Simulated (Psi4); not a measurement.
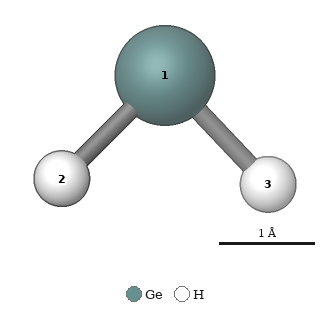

Figure 1. The starting structure (ball-and-stick view, seen at an oblique angle; atoms are numbered from 1 in the order of the input). Sticks mark near contacts. Bond lengths as drawn: Ge–H 1.59 Å.

GeH$_{2}$: geometry relaxation (part 1 of 3)

- system: GeH$_{2}$, SMILES [GeH2]
- method: PBE/def2-SVPD, RKS (Psi4 1.11)

The geometry comes from this level: PBE0-D4/def2-TZVP.

**Log**
```
Psi4 1.11 release

gradient() will perform analytic gradient computation.

   => Loading Basis Set <=

    Name: DEF2-SVPD
    Role: ORBITAL
    Keyword: BASIS

         ---------------------------------------------------------
                                   SCF
                              RKS Reference
                        1 Threads,   1525 MiB Core
         ---------------------------------------------------------

  ==> Geometry <==

    Molecular point group: c1
    Full point group: Cs

    Geometry (in Angstrom), charge = 0, multiplicity = 1:

       Center              X                  Y                   Z               Mass
    ------------   -----------------  -----------------  -----------------  -----------------
         GE          -0.024958252672     0.016208590655     0.000000000000    73.921177761000
         H            1.532865847906     0.356372112592    -0.000000000000     1.007825032230
         H            0.297752933533    -1.545227392759    -0.000000000000     1.007825032230

  Running in c1 symmetry.

  Rotational constants: A =      6.83497  B =      6.50645  C =      3.33333 [cm^-1]
  Rotational constants: A = 204907.26324  B = 195058.57099  C =  99930.83042 [MHz]
  Nuclear repulsion =   21.473702028079785

  Charge       = 0
  Multiplicity = 1
  Electrons    = 34
  Nalpha       = 17
  Nbeta        = 17

  ==> Algorithm <==

  SCF Algorithm Type is DF.
  DIIS enabled.
  MOM disabled.
  Fractional occupation disabled.
  Guess Type is SAD.
  Energy threshold   = 1.00e-08
  Density threshold  = 1.00e-08
  Integral threshold = 1.00e-12

  ==> Primary Basis <==

  Basis Set: DEF2-SVPD
    Blend: DEF2-SVPD
    Number of shells: 22
    Number of basis functions: 54
    Number of Cartesian functions: 58
    Spherical Harmonics?: true
    Max angular momentum: 2

  ==> DFT Potential <==

   => LibXC <=

    Version 7.1.2

   => Composite Functional: PBE <=

    PBE GGA Exchange-Correlation Functional

    Deriv               =              1
    GGA                 =           TRUE
    Meta                =          FALSE

    Exchange Hybrid     =          FALSE
    MP2 Hybrid          =          FALSE

   => Exchange Functionals <=

    1.0000     XC_GGA_X_PBE

   => Correlation Functionals <=

    1.0000     XC_GGA_C_PBE

   => LibXC Density Thresholds  <==

    XC_GGA_C_PBE:  1.00E-12
    XC_GGA_X_PBE:  1.00E-15

   => Molecular Quadrature <=

    Radial Scheme          =       TREUTLER
    Pruning Scheme         =           NONE
    Nuclear Scheme         =       TREUTLER

    Blocking Scheme        =         OCTREE
    BS radius alpha        =              1
    Pruning alpha          =              1
    Radial Points          =             75
    Spherical Points       =            302
    Total Points           =          66039
    Total Blocks           =            552
    Max Points             =            255
    Max Functions          =             54
    Weights Tolerance      =       1.00E-15

   => Loading Basis Set <=

    Name: (DEF2-SVPD AUX)
    Role: JKFIT
    Keyword: DF_BASIS_SCF

  ==> Integral Setup <==

  DFHelper Memory: AOs need 0.008 GiB; user supplied 1.025 GiB.
  SCF_SUBTYPE=INCORE selected. In-core MEM_DF algorithm will be used.
  Using in-core AOs.

  ==> MemDFJK: Density-Fitted J/K Matrices <==

    J tasked:                   Yes
    K tasked:                    No
    wK tasked:                   No
    Memory [MiB]:              1049
    Algorithm:                 Core
    Schwarz Cutoff:           1E-12
    Mask sparsity (%):       0.0000
    Fitting Condition:        1E-10

   => Auxiliary Basis Set <=

  Basis Set: (DEF2-SVPD AUX)
    Blend: DEF2-UNIVERSAL-JKFIT
    Number of shells: 72
    Number of basis functions: 302
    Number of Cartesian functions: 411
    Spherical Harmonics?: true
    Max angular momentum: 5

  Cached 100.0% of DFT collocation blocks in 0.093 [GiB].

  Minimum eigenvalue in the overlap matrix is 1.9156658876E-03.
  Reciprocal condition number of the overlap matrix is 4.0767401313E-04.
    Using symmetric orthogonalization.

  ==> Pre-Iterations <==

  SCF Guess: Superposition of Atomic Densities via on-the-fly atomic UHF (no occupation information).

   -------------------------
    Irrep   Nso     Nmo
   -------------------------
     A         54      54
   -------------------------
    Total      54      54
   -------------------------

  ==> Iterations <==

                           Total Energy        Delta E     RMS |[F,P]|

   @DF-RKS iter SAD: -2074.28914992019781   -2.07429e+03   0.00000e+00
   @DF-RKS iter   1: -2076.17900003969453   -1.88985e+00   4.50093e-02 DIIS/ADIIS
   @DF-RKS iter   2: -2070.36608197226542    5.81292e+00   1.24443e-01 ADIIS
   @DF-RKS iter   3: -2077.26060367125865   -6.89452e+00   2.40348e-02 DIIS/ADIIS
   @DF-RKS iter   4: -2077.55632971349905   -2.95726e-01   2.15841e-03 DIIS/ADIIS
   @DF-RKS iter   5: -2077.55921120222001   -2.88149e-03   4.90483e-04 DIIS/ADIIS
   @DF-RKS iter   6: -2077.55987829572541   -6.67094e-04   4.01746e-05 DIIS
   @DF-RKS iter   7: -2077.55988263610834   -4.34038e-06   4.45675e-06 DIIS
   @DF-RKS iter   8: -2077.55988268036117   -4.42528e-08   6.36106e-07 DIIS
   @DF-RKS iter   9: -2077.55988268108149   -7.20320e-10   3.59796e-08 DIIS
   @DF-RKS iter  10: -2077.55988268108649   -5.00222e-12   9.77795e-09 DIIS
  Energy and wave function converged.

  ==> Post-Iterations <==

   Electrons on quadrature grid:
      Ntotal   =   34.0000056903 ; deviation = 5.690e-06

    Orbital Energies [Eh]
    ---------------------

    Doubly Occupied:

       1A   -397.027251     2A    -49.159591     3A    -43.789414
       4A    -43.785452     5A    -43.784540     6A     -5.977716
       7A     -4.204897     8A     -4.191358     9A     -4.188313
      10A     -1.106634    11A     -1.103333    12A     -1.100922
      13A     -1.092662    14A     -1.090480    15A     -0.471508
      16A     -0.277575    17A     -0.215455

    Virtual:

      18A     -0.144863    19A     -0.000529    20A      0.006932
      21A      0.058727    22A      0.083496    23A      0.085822
      24A      0.087030    25A      0.142351    26A      0.147930
      27A      0.188433    28A      0.188527    29A      0.259642
      30A      0.267070    31A      0.271053    32A      0.288718
      33A      0.325553    34A      0.341401    35A      0.453240
      36A      0.474114    37A      0.493483    38A      0.505300
      39A      0.539995    40A      0.609507    41A      0.661406
      42A      0.848215    43A      0.920794    44A      1.544161
      45A      1.633165    46A      1.654396    47A      1.720524
      48A      1.856338    49A      1.905539    50A      2.368053
      51A      2.374446    52A      2.413603    53A      2.451450
      54A      2.572072

    Final Occupation by Irrep:
              A
    DOCC [    17 ]
    NA   [    17 ]
    NB   [    17 ]

  @DF-RKS Final Energy: -2077.55988268108649

   => Energetics <=

    Nuclear Repulsion Energy =             21.4737020280797850
    One-Electron Energy =               -2937.4377816131232066
    Two-Electron Energy =                 917.7714464396848371
    DFT Exchange-Correlation Energy =     -79.3672495357281633
    Empirical Dispersion Energy =           0.0000000000000000
    VV10 Nonlocal Energy =                  0.0000000000000000
    Total Energy =                      -2077.5598826810864921

Computation Completed

Properties will be evaluated at   0.000000,   0.000000,   0.000000 [a0]

Properties computed using the SCF density matrix

 Multipole Moments:

 ------------------------------------------------------------------------------------
     Multipole            Electronic (a.u.)      Nuclear  (a.u.)        Total (a.u.)
 ------------------------------------------------------------------------------------

 L = 1.  Multiply by 2.5417464519 to convert [e a0] to [Debye]
 Dipole X            :         -2.0075780            1.9501117           -0.0574662
 Dipole Y            :          1.3036947           -1.2664574            0.0372373
 Dipole Z            :         -0.0000003           -0.0000000           -0.0000003
 Magnitude           :                                                    0.0684762

 ------------------------------------------------------------------------------------

	total time  =          1 seconds =       0.02 minutes

         ------------------------------------------------------------
                                   SCF GRAD
         ------------------------------------------------------------

  ==> Geometry <==

    Molecular point group: c1
    Full point group: Cs

    Geometry (in Angstrom), charge = 0, multiplicity = 1:

       Center              X                  Y                   Z               Mass
    ------------   -----------------  -----------------  -----------------  -----------------
         GE          -0.024958252672     0.016208590655     0.000000000000    73.921177761000
         H            1.532865847906     0.356372112592    -0.000000000000     1.007825032230
         H            0.297752933533    -1.545227392759    -0.000000000000     1.007825032230

  Nuclear repulsion =   21.473702028079785

  ==> Basis Set <==

  Basis Set: DEF2-SVPD
    Blend: DEF2-SVPD
    Number of shells: 22
    Number of basis functions: 54
    Number of Cartesian functions: 58
    Spherical Harmonics?: true
    Max angular momentum: 2

  ==> DFJKGrad: Density-Fitted SCF Gradients <==

    Gradient:                    1
    J tasked:                  Yes
    K tasked:                   No
    wK tasked:                  No
    Integrals threads:           1
    Memory [MiB]:             1144
    Schwarz Cutoff:          1E-12
    Fitting Condition:       1E-10

   => Auxiliary Basis Set <=

  Basis Set: (DEF2-SVPD AUX)
    Blend: DEF2-UNIVERSAL-JKFIT
    Number of shells: 72
    Number of basis functions: 302
    Number of Cartesian functions: 411
    Spherical Harmonics?: true
    Max angular momentum: 5

   => Molecular Quadrature <=

    Radial Scheme          =       TREUTLER
    Pruning Scheme         =           NONE
    Nuclear Scheme         =       TREUTLER

    Blocking Scheme        =         OCTREE
    BS radius alpha        =              1
    Pruning alpha          =              1
    Radial Points          =             75
    Spherical Points       =            302
    Total Points           =          66039
    Total Blocks           =            552
    Max Points             =            255
    Max Functions          =             54
    Weights Tolerance      =       1.00E-15

  -Total Gradient:
     Atom            X                  Y                   Z
    ------   -----------------  -----------------  -----------------
       1        0.005984177918    -0.003907965627    -0.000000004281
       2       -0.004611404941    -0.000567836339     0.000000002137
       3       -0.001361765156     0.004468509379     0.000000002137

	total time  =          1 seconds =       0.02 minutes

    			-----------------------------------------

    			 OPTKING 3.0: for geometry optimizations

    			        with contributions from

    			-----------------------------------------

	                            ===> Fragment 1 <==

	 Z (Atomic Numbers)          Masses                          Geom
	      32.000000            73.921178         -0.04716426  0.03062980  0.00000000
	       1.000000             1.007825          2.89669664  0.67344569 -0.00000000
	       1.000000             1.007825          0.56267150 -2.92005657 -0.00000000

	 - Coordinate -           - BOHR/RAD -       - ANG/DEG -
	 R(1,2)           =         3.013226           1.594530
	 R(1,3)           =         3.013047           1.594436
	 B(2,1,3)         =         1.581974          90.640412

	        --- Internal Coordinate Step in ANG or DEG, aJ/ANG or AJ/DEG ---
	-------------------------------------------------------------------------------
	           Coordinate      Previous         Force          Change          New
	           ----------      --------        ------          ------        ------
	               R(1,2)       1.59453        0.03814        0.01836       1.61290
	               R(1,3)       1.59444        0.03835        0.01846       1.61290
	             B(2,1,3)      90.64041       -0.00010       -0.46538      90.17503
	-------------------------------------------------------------------------------

	                                 ==> Convergence Check <==

	Measures of convergence in internal coordinates in au.

	Criteria marked as inactive (o), active & met (*), and active & unmet ( ).

	----------------------------------------------------------------------------------------------~
	   Step    Total Energy     Delta E     Max Force     RMS Force      Max Disp      RMS Disp   ~
	----------------------------------------------------------------------------------------------~
	  Convergence Criteria     1.00e-06 *    3.00e-04 *             o    1.20e-03 *             o~
	----------------------------------------------------------------------------------------------~
	     1   -2077.55988268   -2.08e+03      4.65e-03      3.86e-03 o    3.49e-02      2.88e-02 o  ~
	----------------------------------------------------------------------------------------------

Next Geometry in Ang
	Fragment 1 (Ang)

	   Ge  -0.0347770826   0.0226262511   0.0000000000
	    H   1.5423785072   0.3602817485  -0.0000000000
	    H   0.2980591041  -1.5555546892  -0.0000000000

    Structure for next step:
    Molecular point group: c1
    Full point group: Cs

    Geometry (in Angstrom), charge = 0, multiplicity = 1:

    GE          -0.025349195889     0.016464114058     0.000000000000
    H            1.551806393923     0.354119611427    -0.000000000000
    H            0.307486990799    -1.561716826250    -0.000000000000

gradient() will perform analytic gradient computation.

  ==> Geometry <==

    Molecular point group: c1
    Full point group: Cs

    Geometry (in Angstrom), charge = 0, multiplicity = 1:

       Center              X                  Y                   Z               Mass
    ------------   -----------------  -----------------  -----------------  -----------------
         GE          -0.025349195889     0.016464114058     0.000000000000    73.921177761000
         H            1.551806393923     0.354119611427    -0.000000000000     1.007825032230
         H            0.307486990799    -1.561716826250    -0.000000000000     1.007825032230

  Running in c1 symmetry.

  Rotational constants: A =      6.62538  B =      6.41024  C =      3.25802 [cm^-1]
  Rotational constants: A = 198624.00144  B = 192174.04261  C =  97672.89754 [MHz]
  Nuclear repulsion =   21.229489928309313

  Charge       = 0
  Multiplicity = 1
  Electrons    = 34
  Nalpha       = 17
  Nbeta        = 17

  ==> Algorithm <==

  SCF Algorithm Type is DF.
  DIIS enabled.
  MOM disabled.
  Fractional occupation disabled.
  Guess Type is READ.
  Energy threshold   = 1.00e-08
  Density threshold  = 1.00e-08
  Integral threshold = 1.00e-12

   => Molecular Quadrature <=

    Radial Scheme          =       TREUTLER
    Pruning Scheme         =           NONE
    Nuclear Scheme         =       TREUTLER

    Blocking Scheme        =         OCTREE
    BS radius alpha        =              1
    Pruning alpha          =              1
    Radial Points          =             75
    Spherical Points       =            302
    Total Points           =          66043
    Total Blocks           =            554
    Max Points             =            255
    Max Functions          =             54
    Weights Tolerance      =       1.00E-15

   => Loading Basis Set <=

    Name: DEF2-SVPD
    Role: ORBITAL
    Keyword: BASIS

  Reading orbitals from file scr/geh2.default.5877.180.npy, no projection.

   => Auxiliary Basis Set <=

  Basis Set: (DEF2-SVPD AUX)
    Blend: DEF2-UNIVERSAL-JKFIT
    Number of shells: 72
    Number of basis functions: 302
    Number of Cartesian functions: 411
    Spherical Harmonics?: true
    Max angular momentum: 5

  Cached 100.0% of DFT collocation blocks in 0.093 [GiB].

  Minimum eigenvalue in the overlap matrix is 1.9625384130E-03.
  Reciprocal condition number of the overlap matrix is 4.1928698700E-04.
    Using symmetric orthogonalization.

  ==> Pre-Iterations <==

  SCF Guess: Orbitals guess was supplied from a previous computation.

   -------------------------------------------------------
    Irrep   Nso     Nmo     Nalpha   Nbeta   Ndocc  Nsocc
   -------------------------------------------------------
     A         54      54      17      17      17       0
   -------------------------------------------------------
    Total      54      54      17      17      17       0
   -------------------------------------------------------

  ==> Iterations <==

                           Total Energy        Delta E     RMS |[F,P]|
```

Timing: the Psi4 run behind this (3 atoms in its input) took 4.2 s of wall time on one thread of AMD EPYC 9R45 (Zen 5). The host was shared with other jobs.
